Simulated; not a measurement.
# Sensitivity of the G0W0 gap of NiS2 (pentagonal sheet)

Aim: change settings of a G0W0 run on NiS2 (pentagonal sheet) and see what moves.

Program: an electronic-structure code. Level of theory: G0W0 on PBE, plane waves, PAW. Results are calculated unless marked as measured.

In doubt: one-shot GW on d or f shells is unsure, so the values of those runs are not to be relied on.

### Step 1. The starting structure

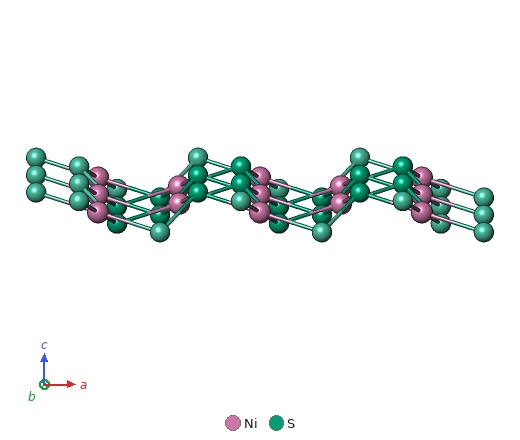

The cell as given, nearly edge on (nickel pink, sulfur teal). 2×2×1 cells are drawn. Some periodic images of atoms are drawn too.

The cell holds 6 atoms: 2 Ni and 4 S. Its edges and angles: a = 5.219 Å, b = 5.330 Å, c = 25.500 Å, α = 90.0°, β = 90.0°, γ = 90.0°. Vacuum lies along c.

The structure was relaxed with PBE. The runs that relaxed it are not among those shown. The default PAW set here is soft_2. Its files were made with PBE. The Coulomb interaction is cut off across the vacuum.

### Step 2. The base run: 4×4×1 mesh, 392 empty bands, screening to 39 eV

G0W0 replaces the xc potential by the self-energy, built once from these orbitals. Only a window of levels is corrected, while the sums run over the empty bands that the input names.

File input.yaml:

```yaml
crystal:
  lattice:
    - [5.2194619928, 0.0, 0.0]
    - [0.0, 5.3295523512, 0.0]
    - [0.0, 0.0, 25.5]
  atoms:
    - { symbol: Ni, position: [0.0, 0.0, 0.5] }
    - { symbol: Ni, position: [0.5, 0.5, 0.5] }
    - { symbol: S, position: [0.1173714194, 0.3756028485, 0.4774467022] }
    - { symbol: S, position: [0.8826285806, 0.6243971515, 0.5225532978] }
    - { symbol: S, position: [0.3826285806, 0.8756028485, 0.4774467022] }
    - { symbol: S, position: [0.6173714194, 0.1243971515, 0.5225532978] }
  periodic: [true, true, false]
kpoints:
  mp_grid: { grid: [4, 4, 1] }
hamiltonian:
  xc: pbe
scf:
  occupations: { method: fixed }
gw:
  n_empty_bands: 392
  ecut_chi: 39.0
  qp_bands: [v2, c2]
  qp_kpoints: band_edges
  screening: { model: contour_deformation }
```

Run with:

```console
> dft run input.yaml --threads 8 --pin off --max-ram 17510MiB --backend cpu --events-out ev --progress --plain --runs-dir out
```

Numbers of over 12 decimals in the logs are rounded to 6 here.

The program printed:

```text
Engine: dft, x86_64-unknown-linux-gnu
Pseudopotentials: kind: paw
Pseudopotential: Ni, paw, valence charge 18, recommended cutoff 420 eV (normal), Ni.paw
Pseudopotential: S, paw, valence charge 6, recommended cutoff 420 eV (normal), S.paw
Functional definition: PBE
  parameter kappa = 0.804
  parameter beta = 0.066725
  exchange = pbe_x(kappa = kappa, mu = beta*pi^2/3)
  correlation = pbe_c(beta = beta)
Crystal: 6 atoms, lattice volume = 709.344 Å³
Basis set: ecut = 420 eV, 13853 PW (Γ)
Bands: 36, of which v1, the nominal top of the filled ones, is band 30 counted from 1 (29 counted from 0)
Symmetry: 4 space group operations
Space group: P21/c (ITA 14), of the structure as read, at distance tolerance 8.9e-5 Å
k-points: 9 of 16
Non-local potential: Ni, projectors of the file, l = 0: 3, l = 1: 2, l = 2: 3, l = 3: 1
Non-local potential: S, projectors of the file, l = 0: 2, l = 1: 2, l = 2: 2
PAW form: soft (Blöchl's): semilocal exchange-correlation on the pseudo side does not see the compensation charge
PAW one-centre angular grid: Ni, 590 points (default); XC on 64 Gauss nodes
PAW one-centre angular grid: S, 110 points (default); XC on 64 Gauss nodes
Initial density: superposition of atomic densities (neutral atoms: chi_scale 0, normalization atom), corrected by the library's trained network
Initial wavefunctions: pseudopotential atomic-orbital guess
Functional: x = pbe(κ = 0.804, μ = 0.219515), c = pbe(β = 0.066725)
SCF iter   1: F=—  HF=-15289.251888 eV  |F-HF|=—  |Δ(HF+E_count)|=         —  Δρ=2.93e-3  dr2=2.09e-2  ethr=1.77e-3  ⟨swp⟩=7.7  Hψ=1592  notcnv=0  defer=36
preconditioner: auto → Resta (q_TF=auto, 1.808 Å⁻¹)  ε∞=2.4  [insulator: Δε(μ)=0.886 eV  Ē_g=7.698 eV  n_scr=78 (ndim 8)  ℏωp=9.2 eV  f_vac=0.809  ε∞_Penn≈2.4  vacuum switching on, ρ_ref=4.3e-3 e/Å³]
SCF iter   2: F=—  HF=-15289.249274 eV  |F-HF|=—  |Δ(HF+E_count)|=   2.61e-3  Δρ=2.27e-3  dr2=1.82e-2  ethr=3.48e-5  ⟨swp⟩=3.4  Hψ=872  notcnv=0  defer=36
SCF iter   3: F=—  HF=-15289.257697 eV  |F-HF|=—  |Δ(HF+E_count)|=   8.42e-3  Δρ=4.17e-3  dr2=9.38e-2  ethr=3.03e-5  ⟨swp⟩=3.8  Hψ=713  notcnv=0  defer=36  recentre
SCF iter   4: F=—  HF=-15289.247303 eV  |F-HF|=—  |Δ(HF+E_count)|=   1.04e-2  Δρ=1.98e-4  dr2=1.75e-4  ethr=3.03e-5  ⟨swp⟩=3.2  Hψ=613  notcnv=0  defer=36
SCF iter   5: F=—  HF=-15289.247474 eV  |F-HF|=—  |Δ(HF+E_count)|=   1.71e-4  Δρ=1.50e-4  dr2=9.65e-5  ethr=2.92e-7  ⟨swp⟩=3.3  Hψ=761  notcnv=0  defer=36
SCF iter   6: F=—  HF=-15289.247486 eV  |F-HF|=—  |Δ(HF+E_count)|=   1.18e-5  Δρ=2.21e-5  dr2=3.24e-6  ethr=1.61e-7  ⟨swp⟩=2.9  Hψ=556  notcnv=0  defer=36
SCF iter   7: F=—  HF=-15289.247487 eV  |F-HF|=—  |Δ(HF+E_count)|=   1.07e-6  Δρ=4.89e-6  dr2=1.35e-7  ethr=5.40e-9  ⟨swp⟩=3.2  Hψ=630  notcnv=0  defer=36
[...]
E_kinetic    = 994.380546
  E_local      = -76550.887364  (includes V_loc(G=0)·N_el)
  E_nonlocal   = 1388.711926
  E_hartree    = 37056.911730
  E_xc         = -556.464029
  E_vxc        = -566.285341  (∫ρ·V_xc dr)
  E_paw        = -5664.269947  (= ΣΔE_a)
  E_vpaw       = -1077.240925  (= ΣTr[D̂ρ^β])
  E_aug_tail   = 0.001024  (compensation charges beyond the density's cutoff)
  E_ewald      = 28042.368627
  E_smearing   = -0.000000  (= −TS)
  E_closure    = -0.000000  (closes the sum)
  Σ components = -15289.247487   (vs F -15289.247487, Δ=0.00e0)
--- Band table (eV; the first three rows and the last of 9) ---
  k-point 0: bands = [... 26 lower, -6.1554, -5.8642, -5.7568, -5.2848, -4.0046, -3.1334, -2.7259, -2.5533, ... 2 higher]
  k-point 1: bands = [... 26 lower, -6.1585, -5.9126, -5.8049, -5.4060, -4.0981, -3.7400, -3.2140, -2.3699, ... 2 higher]
  k-point 2: bands = [... 26 lower, -6.0164, -6.0164, -5.6970, -5.6970, -4.0238, -4.0238, -3.1616, -3.1616, ... 2 higher]
  k-point 8: bands = [... 26 lower, -6.3202, -6.3202, -6.0404, -6.0404, -4.4709, -4.4709, -2.1981, -2.1981, ... 2 higher]
--- G₀W₀: contour deformation, 7 samples at zero and on the imaginary axis and 1 off it, 16 q-points, 392 empty bands' worth ---
  eigenvalues of the whole cell's RPA ε∞ on this k-mesh (on a slab, of 1 + 4πα/V) = 1.1135, 3.4118, 3.4812; static W/v taken at q = 0 is 0.523936
  gw.qp_kpoints: band_edges: 9 of 9 stored k-points solved, in 1 pass; an edge of the gap read off the rows below is read off those points alone
  `?` marks the rows in doubt; gw_qp.tsv's column doubts and the gw_qp event give each row's grounds
    ik  band        ε_KS         Σx   Σc(E_QP)       V_xc       Z   E_QP_lin       E_QP  E_QP is
     0    29     -5.7568   -38.2978     6.1092   -31.9132  0.6043    -6.0375    -6.0321  root
     0    30     -5.2848   -33.9056     5.4391   -28.1380  0.6216    -5.6207    -5.6133  root
     0    31     -4.0046   -24.5154    -1.8835   -27.2125  0.6410    -3.1331    -3.1911  root
     0    32     -3.1334   -10.1201    -3.9098   -14.9342  0.6719    -2.1638    -2.2291  root
     1    29     -5.8049   -37.2350     6.2727   -30.6481  0.6007    -6.1268    -6.1191  root
     1    30     -5.4060   -32.3129     5.1853   -26.8252  0.6237    -5.7147    -5.7083  root
     1    31     -4.0981   -23.4900    -2.1963   -26.5761  0.6493    -3.1415    -3.2083  root
     1    32     -3.7400   -17.8137    -2.7667   -21.4168  0.6663    -2.8444    -2.9035  root
[...]
4    29     -5.9000   -38.7048     7.2967   -31.0144  0.5815    -6.3078    -6.2937  root ?
[...]
5    29     -5.9592   -36.3969     6.3842   -29.6927  0.5922    -6.2875    -6.2791  root ?
     5    30     -5.9592   -36.3969     6.3842   -29.6927  0.5922    -6.2875    -6.2791  root ?
[...]
7    31     -4.0814   -22.2270    -2.7397   -25.9739  0.6520    -2.9765    -3.0742  root
     7    32     -4.0814   -22.2270    -2.7397   -25.9739  0.6520    -2.9765    -3.0742  root
     8    29     -6.0404   -39.3231     7.4610   -31.4926  0.5699    -6.4225    -6.4099  root ?
     8    30     -6.0404   -39.3231     7.4610   -31.4926  0.5699    -6.4225    -6.4099  root ?
     8    31     -4.4709   -26.1091    -1.9541   -29.0753  0.6516    -3.3880    -3.4588  root
     8    32     -4.4709   -26.1091    -1.9541   -29.0753  0.6516    -3.3880    -3.4588  root
[key lines of the parts left out:]
SCF converged after 8 iterations
Free energy (F): -15289.247487 eV
Fermi energy:    -5.284847 eV
```

The job ended after 60 s (8 threads of Intel Xeon 6975P-C (Granite Rapids), shared host; peak memory 6.5 GiB; 6.9 min of CPU time).

Numbers from this step:

| Property | Result |
| --- | --- |
| bands summed | 422 |
| plane waves in the screening matrix | 405 |
| q-points in the mesh | 16 |
| G0W0 gap on the mesh | 2.154 eV |
| k of the valence top | 0, 0, 0 |
| k of the conduction bottom | -0.5, -0.5, 0 |
| starting gap on the mesh | 0.8139 eV |
| Z at the valence top | 0.6216 |
| Z at the conduction bottom | 0.6516 |
| least direct G0W0 gap on the computed points | 2.398 eV |

The gap on the mesh goes from 0.81 eV to 2.15 eV, a correction of +1.34 eV. Between the two edge states, bare exchange in place of the xc potential would open the gap by 8.73 eV, and correlation takes back 7.39 eV.

### Step 3. Variant: frequency model

input.yaml: that of step 2 with these lines changed.

```diff
@@ -24,2 +24,2 @@
   qp_kpoints: band_edges
-  screening: { model: contour_deformation }
+  screening: { model: godby_needs }
```

The program printed:

```text
[...]
Crystal: 6 atoms, lattice volume = 709.344 Å³
Basis set: ecut = 420 eV, 13853 PW (Γ)
Bands: 36, of which v1, the nominal top of the filled ones, is band 30 counted from 1 (29 counted from 0)
[... 1 set-up line as in the run before ...]
[...]
k-points: 9 of 16
[...]
SCF iter   1: F=—  HF=-15289.251888 eV  |F-HF|=—  |Δ(HF+E_count)|=         —  Δρ=2.93e-3  dr2=2.09e-2  ethr=1.77e-3  ⟨swp⟩=7.7  Hψ=1592  notcnv=0  defer=36
[...]
SCF iter   8: F=-15289.247487 eV  HF=-15289.247487 eV  |F-HF|=2.77e-8  |Δ(HF+E_count)|=   1.41e-7  Δρ=2.91e-6  dr2=3.43e-8  ethr=1.67e-10  ⟨swp⟩=19.9  Hψ=1717  notcnv=0
SCF 1 converged in 8 iterations: F = -15289.247487 eV  dr2 = 3.43e-8
[...]
NSCF: frozen V_eff on 9 k-points
G₀W₀ screening: q 1/9
[... further progress lines ...]
SCF converged after 8 iterations
Free energy (F): -15289.247487 eV
[...]
Internal energy: -15289.247487 eV  (E = F + TS)
E sigma→0 (E₀):  -15289.247487 eV
Fermi energy:    -5.284847 eV
[...]
--- Band table (eV; the first three rows and the last of 9) ---
  k-point 0: bands = [... 26 lower, -6.1554, -5.8642, -5.7568, -5.2848, -4.0046, -3.1334, -2.7259, -2.5533, ... 2 higher]
  k-point 1: bands = [... 26 lower, -6.1585, -5.9126, -5.8049, -5.4060, -4.0981, -3.7400, -3.2140, -2.3699, ... 2 higher]
  k-point 2: bands = [... 26 lower, -6.0164, -6.0164, -5.6970, -5.6970, -4.0238, -4.0238, -3.1616, -3.1616, ... 2 higher]
  k-point 8: bands = [... 26 lower, -6.3202, -6.3202, -6.0404, -6.0404, -4.4709, -4.4709, -2.1981, -2.1981, ... 2 higher]
--- G₀W₀: ω_p = 38.3462 eV, 16 q-points, 392 empty bands' worth ---
[...]
GN-PPA: 451472/2428693 pairs with Re ω̃² < 0 across q-mesh
[...]
0    29     -5.7568   -38.2978     6.0880   -31.9132  0.7005    -6.0546    -6.0533  root
     0    30     -5.2848   -33.9056     5.4186   -28.1380  0.7142    -5.6355    -5.6338  root
     0    31     -4.0046   -24.5154    -1.6522   -27.2125  0.7307    -2.9499    -2.9597  root
     0    32     -3.1334   -10.1201    -3.7406   -14.9342  0.7661    -2.0459    -2.0599  root
     1    29     -5.8049   -37.2350     6.2271   -30.6481  0.7012    -6.1668    -6.1647  root
     1    30     -5.4060   -32.3129     5.1601   -26.8252  0.7175    -5.7350    -5.7335  root
     1    31     -4.0981   -23.4900    -1.9717   -26.5761  0.7342    -2.9718    -2.9837  root
     1    32     -3.7400   -17.8137    -2.5918   -21.4168  0.7521    -2.7180    -2.7286  root
[...]
8    29     -6.0404   -39.3231     7.3457   -31.4926  0.6883    -6.5294    -6.5251  root
     8    30     -6.0404   -39.3231     7.3457   -31.4926  0.6883    -6.5294    -6.5251  root
     8    31     -4.4709   -26.1091    -1.7348   -29.0753  0.7285    -3.2260    -3.2396  root
     8    32     -4.4709   -26.1091    -1.7348   -29.0753  0.7285    -3.2260    -3.2396  root
```

The job ended after 1.8 min (8 threads; peak memory 6.4 GiB; 10 min of CPU time).

The G0W0 gap on the mesh is 2.394 eV.

Against the base:

| setting | base | variant |
| --- | --- | --- |
| frequency model | contour deformation | plasmon pole |

| quantity | variant | base |
| --- | --- | --- |
| starting gap on the mesh | 0.814 | 0.814 |
| G0W0 gap on the mesh | 2.394 | 2.154 |
| least direct G0W0 gap on the computed points | 2.626 | 2.398 |
| Z at the valence top | 0.714 | 0.622 |
| Z at the conduction bottom | 0.729 | 0.652 |

### Step 4. Results

- base: 2.15 eV, 60 s
- frequency model: 2.39 eV, 1.8 min

In words: Frequency model: the gap moves by +0.24 eV. All runs here use a coarse mesh and modest cutoffs; they test settings and are not final values. Mesh or cutoff lie under what a gap needs, so these runs test behaviour and cost; their gaps are not to be quoted. The mesh in the plane is coarse for a sheet; gap and any exciton binding can still move on denser ones. The runs have no spin polarisation. For a closed low-spin shell that is the natural state; where a d or f shell is open it is a constraint, and the gap is then not the crystal's own. With d states at the gap, one-shot GW leans hard on its start.

[Paths, hosts, dates, memory and timing lines, banners, echoed tables and standing remarks are left out of the program output.]

[Logs are printed without paths, hosts, clocks, repeated set-up lines and the standing remarks that a program may print on its own settings, such as how far it seeks lower states.]

[Runs of the session that timed out or met a known fault of the program may be left out.]

[Cells called generated may have been cut or substituted from an entry of the Crystallography Open Database or the Materials Project.]

[Hosts, paths, dates, database ids (printed as entryN), source tags and the programs' standing remarks are cut or masked in the printed files.]
